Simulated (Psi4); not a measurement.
## Excited-state calculation of TiF4 (part 1 of 2)

The run: excited-state calculation of TiF4. Method and program: CIS/def2-TZVP, RHF (Psi4 1.11).

The geometry comes from this level: PBE0-D4/def2-TZVP.

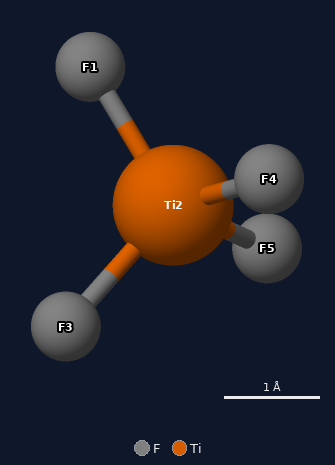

Figure 1. The structure as given in the input (ball-and-stick view, seen at an oblique angle; atoms are numbered from 1 in the order of the input). Sticks mark near contacts.

## The input (input.inp)
```python
memory 1600 MB

molecule geom {
  F      0.175050    -0.756690     1.556510
  Ti    -0.000010     0.000040     0.000020
  F     -1.250130     1.207040     0.079520
  F     -0.427660    -1.200750    -1.183680
  F      1.502740     0.750380    -0.452370
  symmetry c1
}

set {
  basis def2-TZVP
  puream true
  scf_type df
  save_jk true
}

from psi4.driver.procrouting.response.scf_response import tdscf_excitations
result, w = energy("scf", return_wfn=True)
states = tdscf_excitations(w, states=12, tda=True)
```

Launch command:
```bash
psi4 -n 1 input.inp input.out
```

## The program's output
```
Psi4 1.11 release

   => Loading Basis Set <=

    Name: DEF2-TZVP
    Role: ORBITAL
    Keyword: BASIS

         ---------------------------------------------------------
                                   SCF
                              RHF Reference
                        1 Threads,   1525 MiB Core
         ---------------------------------------------------------

  ==> Geometry <==

    Molecular point group: c1
    Full point group: C1

    Geometry (in Angstrom), charge = 0, multiplicity = 1:

       Center              X                  Y                   Z               Mass
    ------------   -----------------  -----------------  -----------------  -----------------
         F            0.175053868593    -0.756702408668     1.556505328518    18.998403162730
         TI          -0.000006131407     0.000027591332     0.000015328518    47.947941980000
         F           -1.250126131407     1.207027591332     0.079515328518    18.998403162730
         F           -0.427656131407    -1.200762408668    -1.183684671482    18.998403162730
         F            1.502743868593     0.750367591332    -0.452374671482    18.998403162730

  Running in c1 symmetry.

  Rotational constants: A =      0.10997  B =      0.10996  C =      0.10996 [cm^-1]
  Rotational constants: A =   3296.91328  B =   3296.57863  C =   3296.41101 [MHz]
  Nuclear repulsion =  331.469148447918371

  Charge       = 0
  Multiplicity = 1
  Electrons    = 58
  Nalpha       = 29
  Nbeta        = 29

  ==> Algorithm <==

  SCF Algorithm Type is DF.
  DIIS enabled.
  MOM disabled.
  Fractional occupation disabled.
  Guess Type is SAD.
  Energy threshold   = 1.00e-06
  Density threshold  = 1.00e-06
  Integral threshold = 1.00e-12

  ==> Primary Basis <==

  Basis Set: DEF2-TZVP
    Blend: DEF2-TZVP
    Number of shells: 59
    Number of basis functions: 169
    Number of Cartesian functions: 196
    Spherical Harmonics?: true
    Max angular momentum: 3

   => Loading Basis Set <=

    Name: (DEF2-TZVP AUX)
    Role: JKFIT
    Keyword: DF_BASIS_SCF

  ==> Integral Setup <==

  DFHelper Memory: AOs need 0.125 GiB; user supplied 1.118 GiB.
  SCF_SUBTYPE=INCORE selected. In-core MEM_DF algorithm will be used.
  Using in-core AOs.

  ==> MemDFJK: Density-Fitted J/K Matrices <==

    J tasked:                   Yes
    K tasked:                   Yes
    wK tasked:                   No
    Memory [MiB]:              1144
    Algorithm:                 Core
    Schwarz Cutoff:           1E-12
    Mask sparsity (%):       6.1693
    Fitting Condition:        1E-10

   => Auxiliary Basis Set <=

  Basis Set: (DEF2-TZVP AUX)
    Blend: DEF2-UNIVERSAL-JKFIT
    Number of shells: 158
    Number of basis functions: 572
    Number of Cartesian functions: 749
    Spherical Harmonics?: true
    Max angular momentum: 6

  Minimum eigenvalue in the overlap matrix is 5.5919609165E-03.
  Reciprocal condition number of the overlap matrix is 1.2648764821E-03.
    Using symmetric orthogonalization.

  ==> Pre-Iterations <==

  SCF Guess: Superposition of Atomic Densities via on-the-fly atomic UHF (no occupation information).

   -------------------------
    Irrep   Nso     Nmo
   -------------------------
     A        169     169
   -------------------------
    Total     169     169
   -------------------------

  ==> Iterations <==

                           Total Energy        Delta E     RMS |[F,P]|

   @DF-RHF iter SAD: -1244.63261866148241   -1.24463e+03   0.00000e+00
   @DF-RHF iter   1: -1246.31164939840369   -1.67903e+00   5.56653e-03 DIIS/ADIIS
   @DF-RHF iter   2: -1246.24209753098580    6.95519e-02   6.68976e-03 DIIS/ADIIS
   @DF-RHF iter   3: -1246.61625350455870   -3.74156e-01   3.18515e-04 DIIS/ADIIS
   @DF-RHF iter   4: -1246.61734088284811   -1.08738e-03   9.58743e-05 DIIS
   @DF-RHF iter   5: -1246.61751918704590   -1.78304e-04   3.11566e-05 DIIS
   @DF-RHF iter   6: -1246.61755746634685   -3.82793e-05   7.47878e-06 DIIS
   @DF-RHF iter   7: -1246.61756012183127   -2.65548e-06   2.09163e-06 DIIS
   @DF-RHF iter   8: -1246.61756030522383   -1.83393e-07   3.31600e-07 DIIS
  Energy and wave function converged.

  ==> Post-Iterations <==

    Orbital Energies [Eh]
    ---------------------

    Doubly Occupied:

       1A   -183.541982     2A    -26.322437     3A    -26.322436
       4A    -26.322434     5A    -26.322431     6A    -21.747383
       7A    -18.110838     8A    -18.110838     9A    -18.110838
      10A     -3.140902    11A     -2.067720    12A     -2.067716
      13A     -2.067715    14A     -1.597598    15A     -1.576393
      16A     -1.576390    17A     -1.576386    18A     -0.725872
      19A     -0.725870    20A     -0.725863    21A     -0.713214
      22A     -0.713204    23A     -0.705578    24A     -0.682595
      25A     -0.682592    26A     -0.682591    27A     -0.662690
      28A     -0.662687    29A     -0.662686

    Virtual:

      30A      0.051313    31A      0.051324    32A      0.055815
      33A      0.082113    34A      0.082129    35A      0.082134
      36A      0.183829    37A      0.183835    38A      0.183837
      39A      0.184885    40A      0.184893    41A      0.260219
      42A      0.266825    43A      0.266829    44A      0.266846
      45A      0.589607    46A      0.589615    47A      0.589623
      48A      0.707198    49A      0.707228    50A      0.736950
      51A      0.760891    52A      0.760900    53A      0.760907
      54A      0.804573    55A      0.804582    56A      0.804589
      57A      0.898587    58A      0.898605    59A      0.898615
      60A      0.936711    61A      0.936732    62A      1.122545
      63A      1.122549    64A      1.122557    65A      1.157462
      66A      1.399157    67A      1.399162    68A      1.399184
      69A      1.519667    70A      1.519669    71A      1.519672
      72A      1.592769    73A      1.826734    74A      1.826807
      75A      1.826832    76A      2.030176    77A      2.063512
      78A      2.063538    79A      2.130386    80A      2.130395
      81A      2.130411    82A      2.205847    83A      2.205851
      84A      2.205852    85A      2.298788    86A      2.298791
      87A      2.356172    88A      2.356181    89A      2.356190
      90A      2.636223    91A      2.636249    92A      2.636350
      93A      2.739044    94A      2.739073    95A      2.739112
      96A      2.759116    97A      2.759216    98A      3.099376
      99A      3.099400   100A      3.099416   101A      3.105458
     102A      3.705398   103A      3.705409   104A      3.705423
     105A      3.727258   106A      3.727262   107A      3.727264
     108A      3.757579   109A      3.757595   110A      4.068942
     111A      4.186771   112A      4.186781   113A      4.186810
     114A      4.521625   115A      4.723472   116A      4.723580
     117A      4.723654   118A      7.335732   119A      7.335733
     120A      7.335733   121A      7.341687   122A      7.341688
     123A      7.357271   124A      7.357274   125A      7.357277
     126A      7.359220   127A      7.359222   128A      7.359222
     129A      7.359316   130A      7.359593   131A      7.359594
     132A      7.359595   133A      7.360375   134A      7.376214
     135A      7.376217   136A      7.376232   137A      7.415237
     138A      7.415255   139A      7.461400   140A      7.461410
     141A      7.461422   142A      7.539807   143A      7.546669
     144A      7.546689   145A      7.546708   146A      8.830480
     147A      8.830483   148A      8.830484   149A      8.839195
     150A      8.839198   151A      8.907281   152A      8.907282
     153A      8.907283   154A      9.017644   155A      9.017659
     156A      9.017678   157A      9.027880   158A      9.027899
     159A      9.027930   160A      9.134483   161A      9.134562
     162A      9.276878   163A      9.466702   164A      9.466743
     165A      9.466774   166A     58.673641   167A     58.726143
     168A     58.726155   169A     58.726173

    Final Occupation by Irrep:
              A
    DOCC [    29 ]
    NA   [    29 ]
    NB   [    29 ]

  @DF-RHF Final Energy: -1246.61756030522383

   => Energetics <=

    Nuclear Repulsion Energy =            331.4691484479183714
    One-Electron Energy =               -2378.3176440880079099
    Two-Electron Energy =                 800.2309353348657623
    Total Energy =                      -1246.6175603052238330

Computation Completed

Properties will be evaluated at   0.000000,   0.000000,   0.000000 [a0]

Properties computed using the SCF density matrix

 Multipole Moments:

 ------------------------------------------------------------------------------------
     Multipole            Electronic (a.u.)      Nuclear  (a.u.)        Total (a.u.)
 ------------------------------------------------------------------------------------

 L = 1.  Multiply by 2.5417464519 to convert [e a0] to [Debye]
 Dipole X            :         -0.0000294            0.0000083           -0.0000212
 Dipole Y            :          0.0001939           -0.0000372            0.0001567
 Dipole Z            :          0.0001024           -0.0000207            0.0000818
 Magnitude           :                                                    0.0001780

 ------------------------------------------------------------------------------------

	total time  =          3 seconds =       0.05 minutes

******************************************************************************************
**********                               WARNING                                **********
**********       The names of excited state variables changed between 1.5       **********
**********     and 1.6. For a quick solution, remove the symmetry specifier     **********
**********   from the variable name. For full details, see 'Notes on Psivars'   **********
**********                        in the documentation.                         **********
******************************************************************************************

         ---------------------------------------------------------
                         TDSCF excitation energies
         ---------------------------------------------------------

  ==> Options <==

     Residual threshold  : 1.0000e-04
     Initial guess       : denominators
     Reference           : RHF
     Solver type         : TDA (Davidson)

  ==> Requested Excitations <==

      12 singlet states with A symmetry

  ==> Seeking the lowest 12 singlet states with A symmetry

                         Generalized Davidson Solver

  ==> Options <==

    Max number of iterations        = 60
    Eigenvector tolerance           = 1.0000e-04
    Max number of expansion vectors = 2400
```

Time and hardware: the Psi4 run behind this (5 atoms in its input) needed 22 s of wall time on one thread of Intel Xeon Platinum 8223CL (Skylake/Cascade Lake). The host was shared with other jobs, which can slow a run.
